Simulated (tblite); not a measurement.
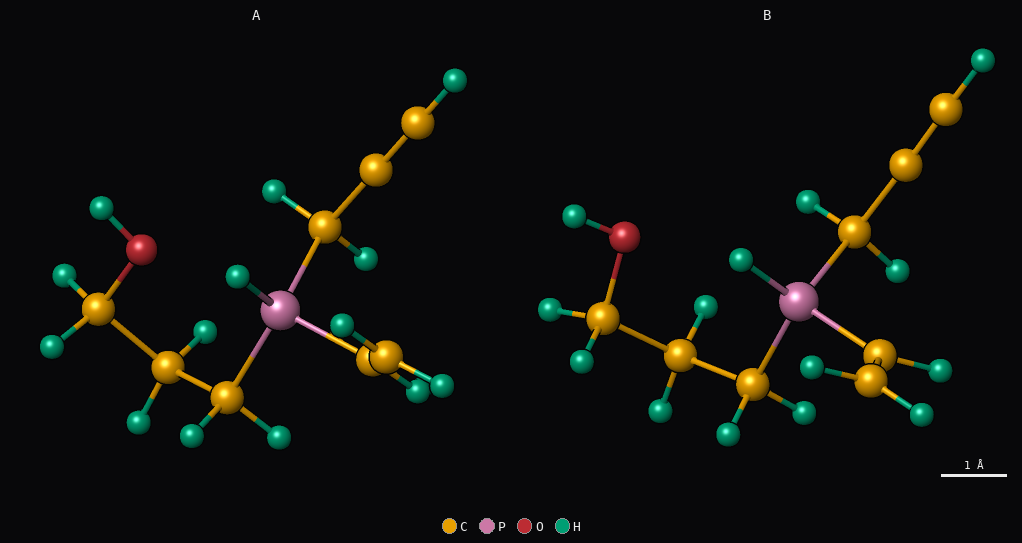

Two geometries of C₈H₁₄OP (charge +1), drawn at one scale. One is the start of a relaxation, the other its converged end. A ball-and-stick model, seen at a tilt.

Level of theory: GFN2-xTB geometry optimisation, gas phase (tblite). 

Q: Which one is relaxed?

A: Structure A is the relaxed one. After 139 geometry steps the energy has fallen by 44.9 kJ/mol. The largest move after the best rigid fit is that of an H atom, 0.92 Å. By element the largest moves are H 0.92 Å, C 0.56 Å, O 0.48 Å, P 0.18 Å. Among the contacts that change: O–P 2.967 → 2.434 Å, C–P 1.747 → 1.800 Å, H–P 1.419 → 1.372 Å, C–P 1.800 → 1.829 Å. Bond angles that change, for instance: C–P–C 104.7° → 114.0°, C–P–H 111.5° → 102.4°, C–C–P 113.4° → 107.8°. Groups turn about C–P by about 25°, C–P by about 25°, C–C by about 20°.
